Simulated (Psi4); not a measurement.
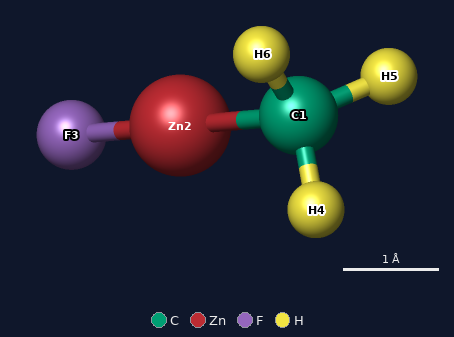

Fig. 1: The structure as given in the input (ball-and-stick view, seen at a tilt; atoms are numbered from 1 in the order of the input). Sticks mark near contacts.

# Run report: CH3FZn, property calculation

The run: property calculation of CH3FZn, SMILES [CH3][Zn][F]. Method and program: PBE0/def2-TZVPP, RKS, dispersion D4 (Psi4 1.11).

The geometry was optimised with PBE0/def2-TZVP.

**Input (ch3fzn.inp)**
```
memory 3300 mb

molecule mol {
  C      0.437380    -0.406030     0.360780
  Zn    -0.705040     0.689200    -0.713290
  F     -1.754870     1.694370    -1.696410
  H     -0.021850    -1.380940     0.532970
  H      1.397020    -0.557760    -0.136260
  H      0.618640     0.067370     1.327270
  units angstrom
  symmetry c1
}

set globals {
  reference rks
  scf_type df
  dft_radial_points 99
  dft_spherical_points 590
}

e, wfn = energy("pbe0-d4/def2-TZVPP", return_wfn=True)
oeprop(wfn, "DIPOLE", "MULLIKEN_CHARGES", "LOWDIN_CHARGES", "WIBERG_LOWDIN_INDICES", title="PBE0-D4")
```

Machine: 2 threads of Intel Xeon (Granite Rapids), 64 GiB of memory available, shared host.

Command:
```bash
psi4 ch3fzn.inp ch3fzn.out -n 2
```

**Output**
```
Psi4 1.11 release

   => Loading Basis Set <=

    Name: DEF2-TZVPP
    Role: ORBITAL
    Keyword: BASIS

   => PBE0-D4(BJ,EEQ)ATM: Empirical Dispersion <=

        a1 =       0.400856
        a2 =       5.029288
       alp =      16.000000
        s6 =       1.000000
        s8 =       1.200655
        s9 =       1.000000
        ga =       3.000000
        gc =       2.000000
        wf =       6.000000

         ---------------------------------------------------------
                                   SCF
                              RKS Reference
                        2 Threads,   3147 MiB Core
         ---------------------------------------------------------

  ==> Geometry <==

    Molecular point group: c1
    Full point group: C1

    Geometry (in Angstrom), charge = 0, multiplicity = 1:

       Center              X                  Y                   Z               Mass
    ------------   -----------------  -----------------  -----------------  -----------------
         C            1.163807945494    -1.115486171374     1.093414212662    12.000000000000
         ZN           0.021387945494    -0.020256171374     0.019344212662    63.929142010000
         F           -1.028442054506     0.984913828626    -0.963775787338    18.998403162730
         H            0.704577945494    -2.090396171374     1.265604212662     1.007825032230
         H            2.123447945494    -1.267216171374     0.596374212662     1.007825032230
         H            1.345067945494    -0.642086171374     2.059904212662     1.007825032230

  Running in c1 symmetry.

  Rotational constants: A =      5.32916  B =      0.14077  C =      0.14077 [cm^-1]
  Rotational constants: A = 159764.15613  B =   4220.09418  C =   4220.09259 [MHz]
  Nuclear repulsion =  171.031000787761627

  Charge       = 0
  Multiplicity = 1
  Electrons    = 48
  Nalpha       = 24
  Nbeta        = 24

  ==> Algorithm <==

  SCF Algorithm Type is DF.
  DIIS enabled.
  MOM disabled.
  Fractional occupation disabled.
  Guess Type is SAD.
  Energy threshold   = 1.00e-06
  Density threshold  = 1.00e-06
  Integral threshold = 1.00e-12

  ==> Primary Basis <==

  Basis Set: DEF2-TZVPP
    Blend: DEF2-TZVPP
    Number of shells: 58
    Number of basis functions: 168
    Number of Cartesian functions: 197
    Spherical Harmonics?: true
    Max angular momentum: 4

  ==> DFT Potential <==

   => LibXC <=

    Version 7.1.2

   => Composite Functional: PBE0-D4BJEEQATM <=

    PBE0-d4bjeeqatm Hyb-GGA Exchange-Correlation Functional

    Deriv               =              1
    GGA                 =           TRUE
    Meta                =          FALSE

    Exchange Hybrid     =           TRUE
    MP2 Hybrid          =          FALSE

   => Exchange Functionals <=

    0.7500   Perdew, Burke & Ernzerhof

   => Exact (HF) Exchange <=

    0.2500               HF

   => Correlation Functionals <=

    1.0000   Perdew, Burke & Ernzerhof

   => LibXC Density Thresholds  <==

    XC_HYB_GGA_XC_PBEH:  1.00E-15

   => Molecular Quadrature <=

    Radial Scheme          =       TREUTLER
    Pruning Scheme         =           NONE
    Nuclear Scheme         =       TREUTLER

    Blocking Scheme        =         OCTREE
    BS radius alpha        =              1
    Pruning alpha          =              1
    Radial Points          =             99
    Spherical Points       =            590
    Total Points           =         335497
    Total Blocks           =           2453
    Max Points             =            256
    Max Functions          =            165
    Weights Tolerance      =       1.00E-15

   => Loading Basis Set <=

    Name: (DEF2-TZVPP AUX)
    Role: JKFIT
    Keyword: DF_BASIS_SCF

  ==> Integral Setup <==

  DFHelper Memory: AOs need 0.104 GiB; user supplied 1.254 GiB.
  SCF_SUBTYPE=INCORE selected. In-core MEM_DF algorithm will be used.
  Using in-core AOs.

  ==> MemDFJK: Density-Fitted J/K Matrices <==

    J tasked:                   Yes
    K tasked:                   Yes
    wK tasked:                   No
    Memory [MiB]:              1284
    Algorithm:                 Core
    Schwarz Cutoff:           1E-12
    Mask sparsity (%):       4.9532
    Fitting Condition:        1E-10

   => Auxiliary Basis Set <=

  Basis Set: (DEF2-TZVPP AUX)
    Blend: DEF2-UNIVERSAL-JKFIT
    Number of shells: 126
    Number of basis functions: 470
    Number of Cartesian functions: 619
    Spherical Harmonics?: true
    Max angular momentum: 6

  Cached 100.0% of DFT collocation blocks in 1.051 [GiB].

  Minimum eigenvalue in the overlap matrix is 5.2750942928E-04.
  Reciprocal condition number of the overlap matrix is 7.2019941460E-05.
    Using symmetric orthogonalization.

  ==> Pre-Iterations <==

  SCF Guess: Superposition of Atomic Densities via on-the-fly atomic UHF (no occupation information).

   -------------------------
    Irrep   Nso     Nmo
   -------------------------
     A        168     168
   -------------------------
    Total     168     168
   -------------------------

  ==> Iterations <==

                           Total Energy        Delta E     RMS |[F,P]|

   @DF-RKS iter SAD: -1915.58020367152062   -1.91558e+03   0.00000e+00
   @DF-RKS iter   1: -1916.29699769849844   -7.16794e-01   2.44191e-02 DIIS/ADIIS
   @DF-RKS iter   2: -1870.45639879570740    4.58406e+01   5.51292e-02 DIIS/ADIIS
   @DF-RKS iter   3: -1918.54227011153375   -4.80859e+01   4.73517e-03 DIIS/ADIIS
   @DF-RKS iter   4: -1918.70702021758461   -1.64750e-01   3.39533e-03 DIIS/ADIIS
   @DF-RKS iter   5: -1918.83868869289017   -1.31668e-01   9.82096e-04 DIIS/ADIIS
   @DF-RKS iter   6: -1918.85074475516421   -1.20561e-02   2.75776e-04 DIIS/ADIIS
   @DF-RKS iter   7: -1918.85122913614168   -4.84381e-04   1.76122e-04 DIIS/ADIIS
   @DF-RKS iter   8: -1918.85148058437494   -2.51448e-04   2.88799e-05 DIIS
   @DF-RKS iter   9: -1918.85148559132608   -5.00695e-06   3.19572e-06 DIIS
   @DF-RKS iter  10: -1918.85148565418967   -6.28636e-08   6.10093e-07 DIIS
  Energy and wave function converged.

  ==> Post-Iterations <==

   Electrons on quadrature grid:
      Ntotal   =   47.9999999097 ; deviation = -9.025e-08

    Orbital Energies [Eh]
    ---------------------

    Doubly Occupied:

       1A   -347.621385     2A    -42.363445     3A    -37.304863
       4A    -37.304863     5A    -37.301114     6A    -24.690091
       7A    -10.221911     8A     -4.908883     9A     -3.285594
      10A     -3.285593    11A     -3.279341    12A     -1.119284
      13A     -0.714792    14A     -0.547716    15A     -0.543720
      16A     -0.543719    17A     -0.539622    18A     -0.539622
      19A     -0.417574    20A     -0.417564    21A     -0.394271
      22A     -0.361800    23A     -0.361799    24A     -0.322976

    Virtual:

      25A     -0.018686    26A      0.003687    27A      0.003695
      28A      0.056145    29A      0.110050    30A      0.110056
      31A      0.155579    32A      0.170929    33A      0.204649
      34A      0.204675    35A      0.226532    36A      0.226552
      37A      0.246691    38A      0.293583    39A      0.293691
      40A      0.348886    41A      0.348975    42A      0.368849
      43A      0.465499    44A      0.465527    45A      0.480497
      46A      0.519133    47A      0.624002    48A      0.670951
      49A      0.671042    50A      0.730067    51A      0.812625
      52A      0.812739    53A      0.878532    54A      0.913048
      55A      0.960773    56A      0.960839    57A      1.007092
      58A      1.007233    59A      1.080145    60A      1.116317
      61A      1.116386    62A      1.156348    63A      1.224022
      64A      1.224179    65A      1.411042    66A      1.437292
      67A      1.437369    68A      1.460860    69A      1.460933
      70A      1.482305    71A      1.569204    72A      1.766381
      73A      1.805027    74A      1.805228    75A      2.034695
      76A      2.034700    77A      2.200332    78A      2.200388
      79A      2.336950    80A      2.337051    81A      2.347665
      82A      2.555142    83A      2.555181    84A      2.615836
      85A      2.738324    86A      2.812101    87A      2.813126
      88A      2.813144    89A      2.892891    90A      2.907732
      91A      2.907762    92A      3.076816    93A      3.076876
      94A      3.312602    95A      3.315285    96A      3.329864
      97A      3.329871    98A      3.386193    99A      3.386297
     100A      3.418146   101A      3.418269   102A      3.574314
     103A      3.685213   104A      3.760213   105A      3.760236
     106A      3.848043   107A      3.861933   108A      3.864158
     109A      3.894610   110A      3.894667   111A      3.978499
     112A      3.978636   113A      4.043168   114A      4.055514
     115A      4.055656   116A      4.091756   117A      4.190455
     118A      4.190539   119A      4.206707   120A      4.291567
     121A      4.433053   122A      4.557533   123A      4.557616
     124A      4.623943   125A      4.814856   126A      4.814897
     127A      4.959851   128A      4.959889   129A      5.093929
     130A      5.101414   131A      5.101508   132A      5.127589
     133A      5.171259   134A      5.327929   135A      5.327993
     136A      5.567285   137A      5.567406   138A      5.592996
     139A      6.945524   140A      6.945526   141A      6.958867
     142A      6.958867   143A      6.989807   144A      6.989814
     145A      7.019283   146A      8.353855   147A      8.353863
     148A      8.470096   149A      8.470103   150A      8.887355
     151A     14.247391   152A     14.247392   153A     14.252045
     154A     14.252078   155A     14.256081   156A     14.256083
     157A     14.261405   158A     14.261407   159A     14.290644
     160A     15.018943   161A     15.019159   162A     15.040824
     163A     15.040843   164A     15.091242   165A     15.091269
     166A     15.220177   167A     23.375656   168A     56.986659

    Final Occupation by Irrep:
              A
    DOCC [    24 ]
    NA   [    24 ]
    NB   [    24 ]

  @DF-RKS Final Energy: -1918.85148565418967

   => Energetics <=

    Nuclear Repulsion Energy =            171.0310007877616272
    One-Electron Energy =               -3016.3821987690739661
    Two-Electron Energy =                 992.8447635592609686
    DFT Exchange-Correlation Energy =     -66.3430216241909534
    Empirical Dispersion Energy =          -0.0020296079474507
    VV10 Nonlocal Energy =                  0.0000000000000000
    Total Energy =                      -1918.8514856541896734

Computation Completed

Properties will be evaluated at   0.000000,   0.000000,   0.000000 [a0]

Properties computed using the SCF density matrix

 Multipole Moments:

 ------------------------------------------------------------------------------------
     Multipole            Electronic (a.u.)      Nuclear  (a.u.)        Total (a.u.)
 ------------------------------------------------------------------------------------

 L = 1.  Multiply by 2.5417464519 to convert [e a0] to [Debye]
 Dipole X            :         -4.1394201            4.8029305            0.6635104
 Dipole Y            :          3.9686834           -4.6035169           -0.6348335
 Dipole Z            :         -3.8935270            4.5140119            0.6204848
 Magnitude           :                                                    1.1082694

 ------------------------------------------------------------------------------------

	total time  =          7 seconds =       0.12 minutes

Properties will be evaluated at   0.000000,   0.000000,   0.000000 [a0]

Properties computed using the PBE0-D4 density matrix

 Multipole Moments:

 ------------------------------------------------------------------------------------
     Multipole            Electronic (a.u.)      Nuclear  (a.u.)        Total (a.u.)
 ------------------------------------------------------------------------------------

 L = 1.  Multiply by 2.5417464519 to convert [e a0] to [Debye]
 Dipole X            :         -4.1394201            4.8029305            0.6635104
 Dipole Y            :          3.9686834           -4.6035169           -0.6348335
 Dipole Z            :         -3.8935270            4.5140119            0.6204848
 Magnitude           :                                                    1.1082694

 ------------------------------------------------------------------------------------
  Mulliken Charges: (a.u.)
   Center  Symbol    Alpha    Beta     Spin     Total
       1     C     3.23449  3.23449  0.00000 -0.46897
       2    ZN    14.69691 14.69691  0.00000  0.60619
       3     F     4.74686  4.74686  0.00000 -0.49371
       4     H     0.44059  0.44059  0.00000  0.11881
       5     H     0.44062  0.44062  0.00000  0.11876
       6     H     0.44054  0.44054  0.00000  0.11892

   Total alpha = 24.00000, Total beta = 24.00000, Total charge = -0.00000

  Lowdin Charges: (a.u.)
   Center  Symbol    Alpha    Beta     Spin     Total
       1     C     3.12107  3.12107  0.00000 -0.24214
       2    ZN    14.71800 14.71800  0.00000  0.56399
       3     F     4.66818  4.66818  0.00000 -0.33636
       4     H     0.49758  0.49758  0.00000  0.00484
       5     H     0.49759  0.49759  0.00000  0.00482
       6     H     0.49757  0.49757  0.00000  0.00486

  Total alpha = 24.00000, Total beta = 24.00000, Total charge = -0.00000

  Wiberg Bond Indices using Orthogonal Lowdin Orbitals:

  Irrep: 1 Size: 6 x 6

                 1                   2                   3                   4                   5

    1     0.00000000000000     1.06554917713373     0.05002874661787     0.98317468857678     0.98320336037779
    2     1.06554917713373     0.00000000000000     1.23216570646192     0.12498907876307     0.12495196564972
    3     0.05002874661787     1.23216570646192     0.00000000000000     0.00382586599281     0.00382802529678
    4     0.98317468857678     0.12498907876307     0.00382586599281     0.00000000000000     0.09392311054986
    5     0.98320336037779     0.12495196564972     0.00382802529678     0.09392311054986     0.00000000000000
    6     0.98311938244830     0.12506378925543     0.00382516416229     0.09391214319934     0.09392231037249

                 6

    1     0.98311938244830
    2     0.12506378925543
    3     0.00382516416229
    4     0.09391214319934
    5     0.09392231037249
    6     0.00000000000000

  Atomic Valences:

 #  #
 Irrep: 1
      1:    4.065075355154470
      2:    2.672719717263868
      3:    1.293673508531665
      4:    1.299824887081862
      5:    1.299828772246631
      6:    1.299842789437851

    Psi4 run time: 0:00:07.26
```

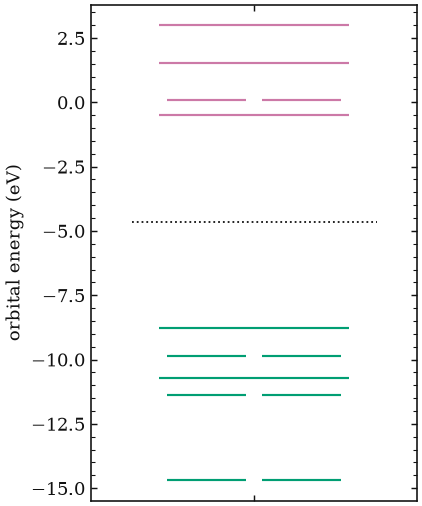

Fig. 2: Orbital energies near the frontier; the dotted line parts filled from empty levels, and levels within 0.02 eV of each other stand side by side. Highest filled −8.79 eV, lowest empty −0.51 eV, 8.28 eV apart.

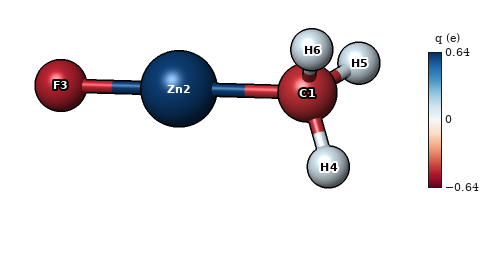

Fig. 3: Mulliken charges, as the colour of each atom (ball-and-stick view, seen at a tilt; atoms are numbered from 1 in the order of the input). By element: C −0.47, Zn +0.61, F −0.49 and H +0.12 e.

**Key numbers**

```json
{"quantity": "outcome", "value": "converged"}
{"quantity": "total energy", "value": "−1918.851486 hartree"}
{"quantity": "dispersion energy", "value": "−0.002030 hartree"}
{"quantity": "basis functions", "value": "168"}
{"quantity": "HOMO", "value": "−8.79 eV"}
{"quantity": "LUMO", "value": "−0.51 eV"}
{"quantity": "dipole moment", "value": "2.82 D"}
{"quantity": "wall time", "value": "8.4 s (CPU time 23 s)"}
{"quantity": "peak memory", "value": "1.5 GiB"}
```
